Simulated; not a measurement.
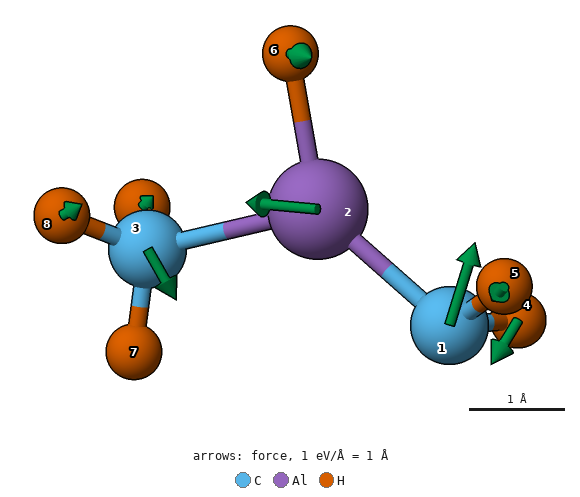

Starting geometry of C2H6Al (charge −1) with the computed forces as green arrows. Style: ball-and-stick. Shown at a tilt.

Theory: RKS PBE0-D4/def2-TZVPD.

Input
```yaml
crystal:
  periodic: [false, false, false]
  atoms:
    - {symbol: C, position_ang: [-1.039050, 0.705040, -1.637100]}
    - {symbol: Al, position_ang: [0.041550, 0.612860, -0.081130]}
    - {symbol: C, position_ang: [0.703240, -1.096730, 0.882310]}
    - {symbol: H, position_ang: [-2.092210, 0.804060, -1.267670]}
    - {symbol: H, position_ang: [-0.840760, 1.683200, -2.141370]}
    - {symbol: H, position_ang: [0.750410, 1.675640, 0.993490]}
    - {symbol: H, position_ang: [0.455260, -2.008450, 0.317280]}
    - {symbol: H, position_ang: [1.787340, -1.144150, 1.064480]}
    - {symbol: H, position_ang: [0.234220, -1.231460, 1.869710]}
basis:
  gaussian: {orbitals: def2-TZVPD}
total_charge: -1
hamiltonian: {xc: pbe0, dispersion: d4}
relax: {f_tol: 0.005, max_steps: 200}
```

Command:
```bash
dft run in.yaml --threads 2 --pin off --events-out ev --progress --plain --max-ram 4352MiB
```

> Is this structure relaxed? If not, where do the atoms go?

It isn't relaxed: the largest force vector, on Al2, is 0.96 eV/Å. The final displacements follow the starting forces only in part (cosine between the two patterns 0.49). The atom that moves furthest after the best rigid fit is H4 (1.07 Å). By element the largest moves are H 1.07 Å, C 0.37 Å, Al 0.20 Å. Near-neighbour distances that change, for instance: Al2–C3 2.071 → 2.007 Å, C1–Al2 1.897 → 1.837 Å, Al2–H6 1.669 → 1.635 Å, C1–H4 1.120 → 1.093 Å. Among the angles between lasting bonds that change: Al2–C1–H4 105.6° → 124.2°, Al2–C1–H5 108.1° → 124.2°, C3–Al2–H6 95.2° → 111.1°. Over 16 geometry steps the energy falls by 83.7 kJ/mol. The largest force component goes from 0.8 to 0.00052 eV/Å. The forces were under the threshold at step 13 (counted from 0), but the run went on from there.

The PBE0-D4/def2-TZVPD relaxation behind this (9 atoms in its input) took 49 s (wall time) on 2 threads of Arm Neoverse V2. The host was shared with other jobs. The program was a development build.
